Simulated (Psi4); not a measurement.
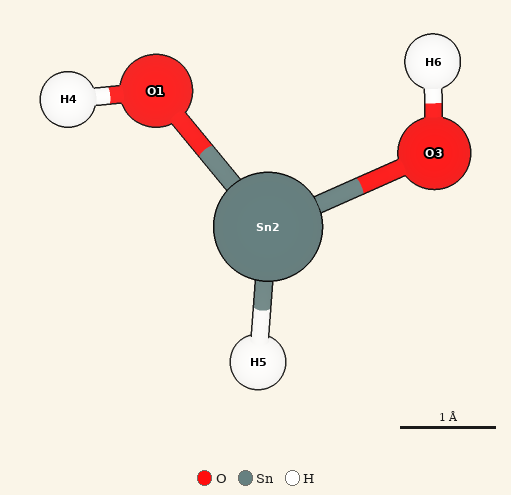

Fig. 1: The structure (ball-and-stick view, seen at a tilt; atoms are numbered from 1 in the order of the input). Sticks mark near contacts. Bond lengths as drawn: H–O 0.96 Å, H–Sn 1.75 Å and O–Sn 1.96 to 1.98 Å.

## Run report: SnH₃O₂, single-point calculation

- system: SnH₃O₂, multiplicity 2, SMILES [OH][SnH][OH]
- method: B2PLYP/def2-SVP, UKS, core potentials def2 (Psi4 1.11)

The geometry comes from this level: PBE0-D4/def2-TZVP.

**Input file (job.py)**
```python
import psi4

psi4.set_memory(1600000000)
psi4.set_num_threads(1)
psi4.set_output_file('output.dat', False)

molecule = psi4.geometry("""
0 2
O     -2.35894512    -1.29389548    -0.44106208
Sn     0.78801579     0.57164215    -1.20866883
O      2.67188377    -0.07237651     1.92128455
H     -3.49977278    -1.48041145    -1.83983735
H      0.24301878     3.82877410    -1.17975602
H      2.23497909    -1.67429735     2.66092336
units bohr
symmetry c1
""")

options = {'reference': 'uks', 'puream': True, 'scf_type': 'df', 'dft_radial_points': 99, 'dft_spherical_points': 590, 'num_frozen_docc': 6, 'maxiter': 100}
psi4.set_options(options)

e_tot, wfn = psi4.energy("b2plyp/def2-SVP", molecule=molecule, return_wfn=True)
print(f'total energy {e_tot:.8f} hartree = {e_tot * 27.211386:.5f} eV')
for k, v in sorted(psi4.core.scalar_variables().items()):
    print(f'{k:45s} {v:18.10f}')
```

Run on 1 thread of Intel Xeon @ 2.50GHz (Skylake/Cascade Lake), 16 GiB of memory available, shared host.

Run as:
```bash
python job.py
```

**Output**
```
Psi4 1.11 release

   => Loading Basis Set <=

    Name: DEF2-SVP
    Role: ORBITAL
    Keyword: BASIS

    !!!  WARNING: ECP capability is in beta. Please check occupations closely.  !!!

         ---------------------------------------------------------
                                   SCF
                              UKS Reference
                        1 Threads,   1525 MiB Core
         ---------------------------------------------------------

  ==> Geometry <==

    Molecular point group: c1
    Full point group: C1

    Geometry (in Bohr), charge = 0, multiplicity = 2:

       Center              X                  Y                   Z               Mass
    ------------   -----------------  -----------------  -----------------  -----------------
         O           -2.994520520814    -1.599656275795     0.343930342735    15.994914619570
         SN           0.152440389186     0.265881354205    -0.423676407265   119.902201630000
         O            2.036308369186    -0.378137305795     2.706276972735    15.994914619570
         H           -4.135348180814    -1.786172245795    -1.054844927265     1.007825032230
         H           -0.392556620814     3.523013304205    -0.394763597265     1.007825032230
         H            1.599403689186    -1.980058145795     3.445915782735     1.007825032230

  Running in c1 symmetry.

  Rotational constants: A =      0.34900  B =      0.20477  C =      0.13411 [cm^-1]
  Rotational constants: A =  10462.70943  B =   6138.82233  C =   4020.52490 [MHz]
  Nuclear repulsion =  136.297544404421785

  Charge       = 0
  Multiplicity = 2
  Electrons    = 41
  Nalpha       = 21
  Nbeta        = 20

  ==> Algorithm <==

  SCF Algorithm Type is DF.
  DIIS enabled.
  MOM disabled.
  Fractional occupation disabled.
  Guess Type is SAD.
  Energy threshold   = 1.00e-06
  Density threshold  = 1.00e-06
  Integral threshold = 1.00e-12

  ==> Primary Basis <==

  Basis Set: DEF2-SVP
    Blend: DEF2-SVP
    Number of shells: 31
    Number of basis functions: 69
    Number of Cartesian functions: 73
    Spherical Harmonics?: true
    Max angular momentum: 2

  Core potential: DEF2-SVP
    Number of shells: 4
    Number of ECP primitives: 18
    Number of ECP core electrons: 28
    Max angular momentum: 3

  ==> DFT Potential <==

   => LibXC <=

    Version 7.1.2

   => Composite Functional: B2PLYP <=

    B2PLYP Double Hybrid Exchange-Correlation Functional

    Deriv               =              1
    GGA                 =           TRUE
    Meta                =          FALSE

    Exchange Hybrid     =           TRUE
    MP2 Hybrid          =           TRUE

   => Exchange Functionals <=

    0.4700     XC_GGA_X_B88

   => Exact (HF) Exchange <=

    0.5300               HF

   => Correlation Functionals <=

    0.7300     XC_GGA_C_LYP

   => MP2 Correlation <=

    0.2700       MP2

   => LibXC Density Thresholds  <==

    XC_GGA_C_LYP:  1.00E-14
    XC_GGA_X_B88:  1.00E-15

   => Molecular Quadrature <=

    Radial Scheme          =       TREUTLER
    Pruning Scheme         =           NONE
    Nuclear Scheme         =       TREUTLER

    Blocking Scheme        =         OCTREE
    BS radius alpha        =              1
    Pruning alpha          =              1
    Radial Points          =             99
    Spherical Points       =            590
    Total Points           =         335096
    Total Blocks           =           2440
    Max Points             =            256
    Max Functions          =             68
    Weights Tolerance      =       1.00E-15

   => Loading Basis Set <=

    Name: (DEF2-SVP AUX)
    Role: JKFIT
    Keyword: DF_BASIS_SCF

  ==> Integral Setup <==

  DFHelper Memory: AOs need 0.018 GiB; user supplied 0.608 GiB.
  SCF_SUBTYPE=INCORE selected. In-core MEM_DF algorithm will be used.
  Using in-core AOs.

  ==> MemDFJK: Density-Fitted J/K Matrices <==

    J tasked:                   Yes
    K tasked:                   Yes
    wK tasked:                   No
    Memory [MiB]:               622
    Algorithm:                 Core
    Schwarz Cutoff:           1E-12
    Mask sparsity (%):       0.7561
    Fitting Condition:        1E-10

   => Auxiliary Basis Set <=

  Basis Set: (DEF2-SVP AUX)
    Blend: DEF2-UNIVERSAL-JKFIT
    Number of shells: 114
    Number of basis functions: 426
    Number of Cartesian functions: 555
    Spherical Harmonics?: true
    Max angular momentum: 5

  Cached 100.0% of DFT collocation blocks in 0.510 [GiB].

  Minimum eigenvalue in the overlap matrix is 3.1695106063E-02.
  Reciprocal condition number of the overlap matrix is 7.9787994906E-03.
    Using symmetric orthogonalization.

  ==> Pre-Iterations <==

  SCF Guess: Superposition of Atomic Densities via on-the-fly atomic UHF (no occupation information).

   -------------------------
    Irrep   Nso     Nmo
   -------------------------
     A         69      69
   -------------------------
    Total      69      69
   -------------------------

  ==> Iterations <==

                           Total Energy        Delta E     RMS |[F,P]|

   @DF-UKS iter SAD:  -363.77151867342673   -3.63772e+02   0.00000e+00
   @DF-UKS iter   1:  -365.52539261336432   -1.75387e+00   1.27193e-02 DIIS/ADIIS
   @DF-UKS iter   2:  -365.22884431390844    2.96548e-01   1.75646e-02 DIIS/ADIIS
   @DF-UKS iter   3:  -365.83817432564598   -6.09330e-01   1.04702e-03 DIIS/ADIIS
   @DF-UKS iter   4:  -365.84077026200299   -2.59594e-03   3.93854e-04 DIIS/ADIIS
   @DF-UKS iter   5:  -365.84111195222363   -3.41690e-04   2.38200e-04 DIIS/ADIIS
   @DF-UKS iter   6:  -365.84124160825314   -1.29656e-04   6.08645e-05 DIIS
   @DF-UKS iter   7:  -365.84126409429683   -2.24860e-05   1.51836e-05 DIIS
   @DF-UKS iter   8:  -365.84126643834014   -2.34404e-06   5.72304e-06 DIIS
   @DF-UKS iter   9:  -365.84126684151619   -4.03176e-07   2.28302e-06 DIIS
   @DF-UKS iter  10:  -365.84126690185008   -6.03339e-08   7.22494e-07 DIIS
  Energy and wave function converged.

  ==> Post-Iterations <==

   Electrons on quadrature grid:
      Nalpha   =   21.0000003889 ; deviation = 3.889e-07
      Nbeta    =   20.0000003491 ; deviation = 3.491e-07
      Ntotal   =   41.0000007380 ; deviation = 7.380e-07

   @Spin Contamination Metric:   9.449321865E-03
   @S^2 Expected:                7.500000000E-01
   @S^2 Observed:                7.594493219E-01
   @S   Expected:                5.000000000E-01
   @S   Observed:                5.000000000E-01

    Orbital Energies [Eh]
    ---------------------

    Alpha Occupied:

       1A    -19.714558     2A    -19.709548     3A     -5.433621
       4A     -3.713540     5A     -3.710943     6A     -3.709194
       7A     -1.188166     8A     -1.175974     9A     -1.163901
      10A     -1.161862    11A     -1.160762    12A     -1.081044
      13A     -1.055730    14A     -0.601639    15A     -0.535528
      16A     -0.479059    17A     -0.423282    18A     -0.402728
      19A     -0.381286    20A     -0.375480    21A     -0.268253

    Alpha Virtual:

      22A      0.033498    23A      0.059526    24A      0.101559
      25A      0.145067    26A      0.169491    27A      0.234605
      28A      0.263947    29A      0.336272    30A      0.337574
      31A      0.422300    32A      0.451900    33A      0.456605
      34A      0.515675    35A      0.667134    36A      0.743319
      37A      0.771609    38A      0.791034    39A      1.093677
      40A      1.119563    41A      1.139012    42A      1.149824
      43A      1.196479    44A      1.246402    45A      1.369846
      46A      1.469226    47A      1.539956    48A      1.561087
      49A      1.611302    50A      1.641099    51A      1.740049
      52A      1.804681    53A      1.951469    54A      2.371655
      55A      2.376803    56A      2.815091    57A      2.825906
      58A      2.904328    59A      2.927771    60A      3.124468
      61A      3.133651    62A      3.136235    63A      3.161687
      64A      3.880823    65A      3.888898    66A     14.756537
      67A     15.360549    68A     15.560168    69A     51.987123

    Beta Occupied:

       1A    -19.709892     2A    -19.705444     3A     -5.430289
       4A     -3.710131     5A     -3.708660     6A     -3.707175
       7A     -1.184282     8A     -1.171553     9A     -1.159142
      10A     -1.158571    11A     -1.158353    12A     -1.070023
      13A     -1.045786    14A     -0.586878    15A     -0.530903
      16A     -0.457614    17A     -0.395973    18A     -0.377925
      19A     -0.365973    20A     -0.356905

    Beta Virtual:

      21A     -0.079206    22A      0.047844    23A      0.070662
      24A      0.125686    25A      0.150742    26A      0.172294
      27A      0.238143    28A      0.282271    29A      0.343612
      30A      0.347237    31A      0.437704    32A      0.461395
      33A      0.484948    34A      0.539240    35A      0.674380
      36A      0.745268    37A      0.778731    38A      0.814499
      39A      1.105351    40A      1.124158    41A      1.143142
      42A      1.161542    43A      1.198982    44A      1.251904
      45A      1.376974    46A      1.474368    47A      1.548533
      48A      1.566975    49A      1.627854    50A      1.662696
      51A      1.745491    52A      1.811132    53A      1.976095
      54A      2.374036    55A      2.378897    56A      2.826803
      57A      2.836667    58A      2.915648    59A      2.938123
      60A      3.130057    61A      3.137529    62A      3.144712
      63A      3.166917    64A      3.884229    65A      3.891967
      66A     14.764875    67A     15.362416    68A     15.562124
      69A     51.986188

    Final Occupation by Irrep:
              A
    DOCC [    20 ]
    SOCC [     1 ]
    NA   [    21 ]
    NB   [    20 ]

  @DF-UKS Final Energy:  -365.84126690185008

   => Energetics <=

    Nuclear Repulsion Energy =            136.2975444044217852
    One-Electron Energy =                -857.3985076981642806
    Two-Electron Energy =                 372.7437768974805294
    DFT Exchange-Correlation Energy =     -17.4840805055880324
    Empirical Dispersion Energy =           0.0000000000000000
    VV10 Nonlocal Energy =                  0.0000000000000000
    Total Energy =                       -365.8412669018500765

  UHF NO Occupations:
  HONO-2 :   19  A 1.9988861
  HONO-1 :   20  A 1.9973164
  HONO-0 :   21  A 1.0000000
  LUNO+0 :   22  A 0.0026836
  LUNO+1 :   23  A 0.0011139
  LUNO+2 :   24  A 0.0008238
  LUNO+3 :   25  A 0.0000290

Computation Completed

Properties will be evaluated at   0.000000,   0.000000,   0.000000 [a0]

Properties computed using the SCF density matrix

 Multipole Moments:

 ------------------------------------------------------------------------------------
     Multipole            Electronic (a.u.)      Nuclear  (a.u.)        Total (a.u.)
 ------------------------------------------------------------------------------------

 L = 1.  Multiply by 2.5417464519 to convert [e a0] to [Debye]
 Dipole X            :          7.0134971           -7.2405098           -0.2270127
 Dipole Y            :         10.0256265          -10.2161759           -0.1905495
 Dipole Z            :        -18.1240060           17.0770848           -1.0469211
 Magnitude           :                                                    1.0880661

 ------------------------------------------------------------------------------------

	total time  =         13 seconds =       0.22 minutes

   => Loading Basis Set <=

    Name: (DEF2-SVP AUX)
    Role: RIFIT
    Keyword: DF_BASIS_MP2

	 --------------------------------------------------------
	                          DF-MP2
	      2nd-Order Density-Fitted Moller-Plesset Theory
	              UMP2 Wavefunction,   1 Threads

	 --------------------------------------------------------

	 --------------------------------------------------------
	                 NBF =    69, NAUX =   252
	 --------------------------------------------------------
	   CLASS    FOCC     OCC    AOCC    AVIR     VIR    FVIR
	   ALPHA       6      21      15      48      48       0
	    BETA       6      20      14      49      49       0
	 --------------------------------------------------------

	-----------------------------------------------------------
	 ==================> DF-MP2 Energies <====================
	-----------------------------------------------------------
	 Reference Energy          =    -365.8412669018500765 [Eh]
	 Singles Energy            =      -0.0000000000000000 [Eh]
	 Same-Spin Energy          =      -0.1589496877066473 [Eh]
	 Opposite-Spin Energy      =      -0.4365421058086764 [Eh]
	 Correlation Energy        =      -0.5954917935153237 [Eh]
	 Total Energy              =    -366.4367586953654268 [Eh]
	-----------------------------------------------------------
	 ================> DF-SCS-MP2 Energies <==================
	-----------------------------------------------------------
	 SCS Same-Spin Scale       =       0.3333333333333333 [-]
	 SCS Opposite-Spin Scale   =       1.2000000000000000 [-]
	 SCS Same-Spin Energy      =      -0.0529832292355491 [Eh]
	 SCS Opposite-Spin Energy  =      -0.5238505269704116 [Eh]
	 SCS Correlation Energy    =      -0.5768337562059607 [Eh]
	 SCS Total Energy          =    -366.4181006580560620 [Eh]
	-----------------------------------------------------------

    B2PLYP Energy Summary
    ---------------------
    DFT Reference Energy                  =  -365.8412669018500765
    Scaled MP2 Correlation                =    -0.1607827842491374
    @Final double-hybrid DFT total energy =  -366.0020496860992125

	total time  =          0 seconds =       0.00 minutes
```

**Key numbers**

| quantity | value |
| --- | --- |
| outcome | converged |
| total energy | −366.002050 hartree |
| SCF energy | −365.841267 hartree |
| basis functions | 69 |
| ⟨S²⟩ | 0.759 |
| wall time | 15 s |
| peak memory | 0.77 GiB |
